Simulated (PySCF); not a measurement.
# C5H11Cl (2-chloro-2-methylbutane): the cost of one run

Computed with PySCF 2.14.0, with density-fitted response routines of our own, on a single molecule in the gas phase. Atoms are numbered from 0 throughout.

### 1 Starting geometry

17 atoms, charge 0, multiplicity 1; geometry from: MMFF94s. The atoms were then displaced at random by about 0.03 Å, so the start is not that level's minimum.

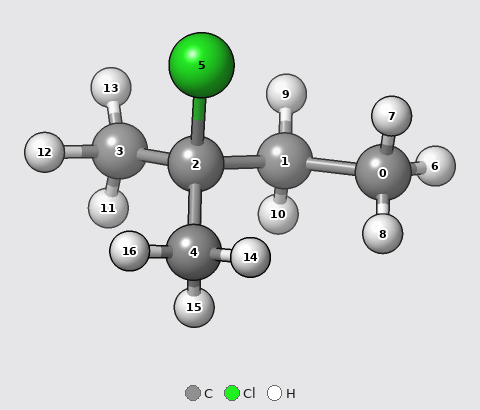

The starting geometry (carbon grey, chlorine green, hydrogen white), atoms numbered.

### 2 Geometry optimisation at PBE0-D3(BJ)/def2-SVP

The job: settings as JSON, then the geometry in Å.

```
{"job": {"xc": "PBE0", "basis": "def2-SVP", "d3": "d3bj", "grid": 1, "shake": 0.03, "kind": "geom"}, "charge": 0, "multiplicity": 1}
C      2.068550    -0.608590     0.180830
C      0.910760     0.454810    -0.237470
C     -0.549710     0.176920     0.288960
C     -1.356260     1.265280    -0.210830
C     -1.009200    -1.220970    -0.125840
Cl    -0.493830     0.288920     2.106560
H      3.000580    -0.224930    -0.244800
H      2.167480    -0.582790     1.238600
H      1.788190    -1.514550    -0.164740
H      1.242080     1.460110     0.121100
H      0.863210     0.492100    -1.301360
H     -1.496890     1.243510    -1.274460
H     -2.555220     1.136060     0.157100
H     -1.183930     2.271340     0.118430
H     -0.413700    -2.038750     0.342490
H     -0.980680    -1.277130    -1.160930
H     -2.029970    -1.321930     0.226660
```

The run is started by

```
> OMP_NUM_THREADS=1 python probes_run.py task.json out
```

This one command runs all jobs of the session in turn.

**Question.** How long does this first job take on 1 thread of Arm Neoverse V1, shared host, and how much memory does it need?

About 83 s, with a peak of 0.57 GiB.
